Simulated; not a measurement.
## Run report: LaYb3BiAu10Si10, single-point calculation (part 1 of 2)

The run: single-point calculation of LaYb3BiAu10Si10 (25 atoms in the cell). Method and program: DFT PBE, scalar-relativistic, plane waves, PAW, spin-polarised.

It belongs to a series of runs on one base structure; here: search for the state of the open shells. Figures and captions count atoms from 1; the log counts them from 0 in places.

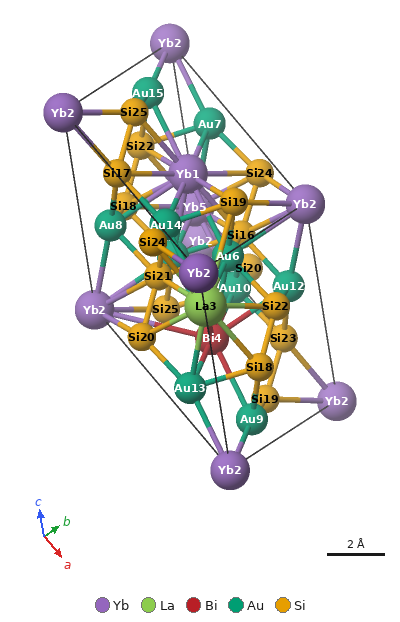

*The structure as given in the input (ball-and-stick view of the cell of the calculation, seen slightly off an axis; atoms are numbered from 1 in the order of the input).*

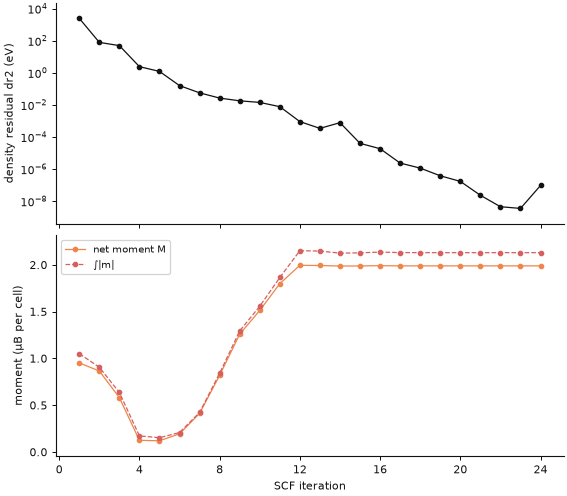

*Convergence of the self-consistent field: density residual dr2 and magnetic moment against the SCF iteration.*

The residual falls unevenly and jumps up by a factor of two or more 2 times on the way down. The net moment goes from 1.0 to 2.0 μB per cell, with excursions between 0.1 and 2.0 on the way.

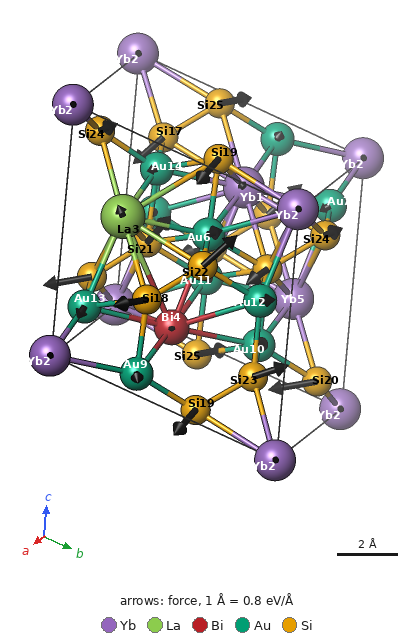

*Forces on the atoms as black arrows (ball-and-stick view of the cell of the calculation, seen slightly off an axis; atoms are numbered from 1 in the order of the input); the smallest are left out.*

The largest act on Si20 (1.35 eV/Å); Si19 (1.29 eV/Å); Si22 (1.26 eV/Å); Si21, Si25 (1.17 eV/Å), among others. 

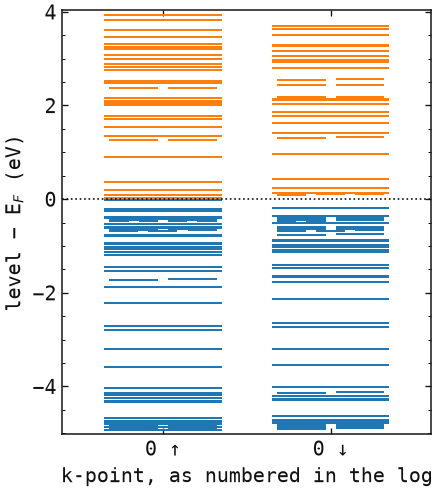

*Kohn–Sham levels near the Fermi level (dotted) at the few k-points that the log prints; levels within 0.02 eV of each other stand side by side.*

Among these points the highest filled and lowest empty levels are 0.06 eV apart, which is the gap on the mesh.

The input that produced these results follows, with the program's output.

## Input
```yaml
crystal:
  lattice:
    - [-6.5379399531, 2.1793133177, -5.0878180424]
    - [-2.1793133177, -6.5379399531, 5.0878180424]
    - [2.1793133177, 6.5379399531, 5.0878180424]
  atoms:
    - { symbol: Yb, position: [0.3991055938, 0.6005872719, 0.7975077957], spin: 1.0 }
    - { symbol: Yb, position: [0.0014042144, -0.0054974727, -0.0029571359], spin: 1.0 }
    - { symbol: La, position: [0.7975122271, 0.1993656678, 0.5955333138] }
    - { symbol: Bi, position: [0.5967125703, 0.3982116518, 0.1959957784] }
    - { symbol: Yb, position: [0.1979531779, 0.8022348409, 0.3963521405], spin: 1.0 }
    - { symbol: Au, position: [0.7025317045, 0.5451918707, 0.6487799189] }
    - { symbol: Au, position: [0.2969770045, 0.9481190507, 0.8481660556] }
    - { symbol: Au, position: [0.1012899757, 0.1512887147, 0.451505343] }
    - { symbol: Au, position: [0.8989390409, 0.3447479263, 0.0504472333] }
    - { symbol: Au, position: [0.5018800576, 0.7504113983, 0.2521506551] }
    - { symbol: Au, position: [0.3027706133, 0.4506444957, 0.3539541065] }
    - { symbol: Au, position: [0.8941839966, 0.8415353734, 0.5470375494] }
    - { symbol: Au, position: [0.7028182811, 0.0460936655, 0.1538093821] }
    - { symbol: Au, position: [0.498620053, 0.2481783936, 0.7455708781] }
    - { symbol: Au, position: [0.1023672307, 0.6486341905, 0.9497370547] }
    - { symbol: Si, position: [0.5987299898, 0.7841584217, 0.5882802224] }
    - { symbol: Si, position: [0.1998319585, 0.1859261336, 0.7833275616] }
    - { symbol: Si, position: [1.0006121065, 0.3855355316, 0.3833067489] }
    - { symbol: Si, position: [0.7946592569, 0.5835642248, 0.9842486151] }
    - { symbol: Si, position: [0.3996095279, 0.987769316, 0.1858634516] }
    - { symbol: Si, position: [0.3985928151, 0.209507079, 0.4154767545] }
    - { symbol: Si, position: [0.9966908158, 0.6099420093, 0.6101717643] }
    - { symbol: Si, position: [0.7987101492, 0.8162243417, 0.2140965891] }
    - { symbol: Si, position: [0.604342314, 0.0184789735, 0.8225029809] }
    - { symbol: Si, position: [0.2008067942, 0.4140086449, 0.0143171297] }
basis:
  ecutwfc: 420
kpoints:
  mp_grid: { grid: [1, 1, 1], shift: [0.0, 0.0, 0.0] }
hamiltonian:
  xc: pbe
scf:
  occupations: { method: gaussian, width: 0.05 }
output:
  forces: true
  stress: true
  eigenvalues: true
  populations: true
  hubbard: { sites: [{ species: Yb, l: f }] }
magnetization:
  spin_polarized: true
```

Launched with:
```bash
dft run input.yaml --threads 8 --pin off --max-ram 14336MiB --backend cpu --events-out ev --progress --plain --runs-dir out
```

## What the program printed
```
Warning: where an SCF of this run starts from atoms to list the orders of its open shells, Yb (sites 0, 1, 4, from 0) starts with 0.44 μB on its 4f shell and 0.44 μB on its 5d shell, in the place of the 1.00 μB that the deck gives it: its open shells can hold no more by Hund's first rule. To start from spheres of the given moment, type scf.initial_density.shell_occupations: []
Yb: projections on atomic orbitals take those of the free atom [Kr 4d10] 4f14 5s2 5p6 5d0 6s2, of charge +0.00 (hamiltonian.pseudopotentials.projection_atoms); the dataset's partial waves leave at most 1.5e-4 of an orbital's norm unspanned inside its sphere
La: projections on atomic orbitals take those of the free atom [Kr 4d10] 4f0 5s2 5p6 5d1 6s2, of charge +0.00 (hamiltonian.pseudopotentials.projection_atoms); the dataset's partial waves leave at most 1.9e-5 of an orbital's norm unspanned inside its sphere
Engine: dft, aarch64-unknown-linux-gnu
Pseudopotentials: kind: paw
Pseudopotential: Yb, paw, valence charge 24, recommended cutoff 420 eV (normal), Yb.paw
Pseudopotential: La, paw, valence charge 11, recommended cutoff 420 eV (normal), La.paw
Pseudopotential: Bi, paw, valence charge 15, recommended cutoff 420 eV (normal), Bi.paw
Pseudopotential: Au, paw, valence charge 19, recommended cutoff 420 eV (normal), Au.paw
Pseudopotential: Si, paw, valence charge 4, recommended cutoff 420 eV (normal), Si.paw
Functional definition: PBE
  parameter kappa = 0.804
  parameter beta = 0.06672455060314922
  exchange = pbe_x(kappa = kappa, mu = beta*pi^2/3)
  correlation = pbe_c(beta = beta)
Crystal: 25 atoms, lattice volume = 483.282 Å³
Basis set: ecut = 420 eV, 9437 PW (Γ), exchange–correlation on 120×120×120 points (8 copies of the dense FFT grid, shifted against one another)
Bands: 199, of which v1, the nominal top of the filled ones, is band 164 counted from 1 (163 counted from 0)
Symmetry: 1 space group operations
Space group: P1 (ITA 1), of the structure as read, at distance tolerance 7.8e-5 Å
Magnetic group: BNS 1.1 (UNI 1), of the structure as read, at distance tolerance 7.8e-5 Å
k-points: 1
Non-local potential: Yb, projectors of the file, l = 0: 3, l = 1: 2, l = 2: 2, l = 3: 3
Non-local potential: La, projectors of the file, l = 0: 3, l = 1: 2, l = 2: 2, l = 3: 3
Non-local potential: Bi, projectors of the file, l = 0: 2, l = 1: 2, l = 2: 2, l = 3: 2
Non-local potential: Au, projectors of the file, l = 0: 3, l = 1: 2, l = 2: 2, l = 3: 1
Non-local potential: Si, projectors of the file, l = 0: 2, l = 1: 2, l = 2: 2
PAW form: soft (Blöchl's): semilocal exchange-correlation on the pseudo side does not see the compensation charge
PAW one-centre angular grid: Yb, 590 points (default); XC on 64 Gauss nodes
PAW one-centre angular grid: La, 590 points (default); XC on 64 Gauss nodes
PAW one-centre angular grid: Bi, 590 points (default); XC on 64 Gauss nodes
PAW one-centre angular grid: Au, 590 points (default); XC on 64 Gauss nodes
PAW one-centre angular grid: Si, 110 points (default); XC on 64 Gauss nodes
Initial density: superposition of atomic densities (chi_scale 0.1, normalization cell, long waves kept (reshape's long-wave potential 0.02 eV rms))
Starting moments: Σ|m| = 3 μB on 3 of 25 sites
Initial wavefunctions: pseudopotential atomic-orbital guess
Functional: x = pbe(κ = 0.804, μ = 0.2195149727645171), c = pbe(β = 0.06672455060314922)
```

Cost: the PBE single point behind this (25 atoms in its input) took 9.2 s on 8 threads of Arm Neoverse V1, with a peak memory of 1.1 GiB. The host was shared, and the program was a development build.
